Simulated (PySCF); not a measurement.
CH12OSi4 (SMILES [SiH3]OC([SiH3])([SiH3])[SiH3])

```yaml
atoms:
  - { symbol: Si, position_ang: [2.3064, 0.5219, 0.7166] }
  - { symbol: O, position_ang: [0.7183, 0.3473, 0.8870] }
  - { symbol: C, position_ang: [-0.3689, -0.0452, 0.0206] }
  - { symbol: Si, position_ang: [-0.1069, -1.8363, -0.5996] }
  - { symbol: Si, position_ang: [-1.8307, 0.0887, 1.2529] }
  - { symbol: Si, position_ang: [-0.5325, 1.1877, -1.4330] }
  - { symbol: H, position_ang: [2.6477, 1.5358, -0.2876] }
  - { symbol: H, position_ang: [2.6334, 0.9421, 2.0728] }
  - { symbol: H, position_ang: [2.9656, -0.7338, 0.3399] }
  - { symbol: H, position_ang: [-1.3132, -2.2269, -1.3295] }
  - { symbol: H, position_ang: [1.0505, -1.9010, -1.4967] }
  - { symbol: H, position_ang: [0.1215, -2.7302, 0.5364] }
  - { symbol: H, position_ang: [-1.5764, -0.8130, 2.3773] }
  - { symbol: H, position_ang: [-3.0904, -0.2706, 0.5956] }
  - { symbol: H, position_ang: [-1.8979, 1.4640, 1.7490] }
  - { symbol: H, position_ang: [0.6303, 1.0877, -2.3195] }
  - { symbol: H, position_ang: [-0.6225, 2.5553, -0.9204] }
  - { symbol: H, position_ang: [-1.7431, 0.8328, -2.1735] }
```

Geometry: GFN2-xTB.

The calculation used CAM-B3LYP/def2-SVPD, SCF density, gas phase in PySCF.

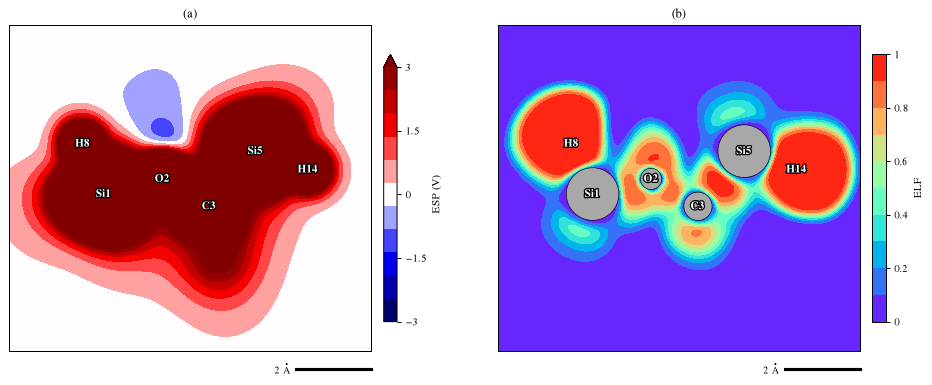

Figure 1. (a) molecular electrostatic potential; (b) ELF on the plane of atoms Si1, O2 and C3. Grey discs cover the atomic cores in the ELF map.

> Interpret the plot.

The section cuts through Si, O, C and H sites. C–O (1.44 Å): the ELF peaks at about 0.85 between the atoms; a shared but strongly polarised pair. Si–O (1.61 Å): the ELF peaks at about 0.85 between the atoms, as expected for a short, strongly polar bond. C–Si (1.92 Å): the ELF peaks at about 0.95 between the atoms: a shared electron pair. Si–H (1.46 Å): the ELF climbs to about 1 towards the hydrogen, as it does in any bond to H. The ELF also peaks beside O2, away from the bonds: lone-pair regions. In this plane, outside the dense part of the molecule, the potential is most negative (−1.1 V) near O2.

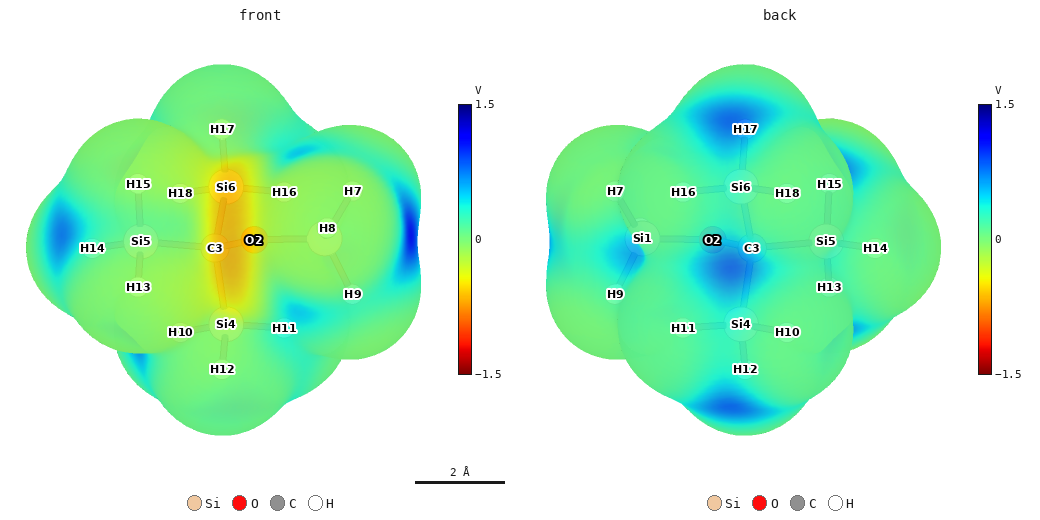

Figure 2. The molecular electrostatic potential painted on the density surface at 0.001 e/bohr³, seen from the front and from behind; the colour scale runs from red (negative) to blue (positive).

> Which sites attract a positive test charge, and which a negative one?

A positive charge is drawn to the negative regions and a negative charge to the positive ones. The most negative region (about −0.6 V) lies over O2, the most positive (about +1.0 V) over Si1.

> How polar is the molecule by this calculation?

Its dipole moment is 0.67 D.

Run time: the TDDFT CAM-B3LYP/def2-SVPD run behind this (18 atoms in its input) needed 86 s (wall time) on one thread of Arm Neoverse V1, with a peak memory of 1.1 GiB. The host was shared with other jobs, which can slow a run.
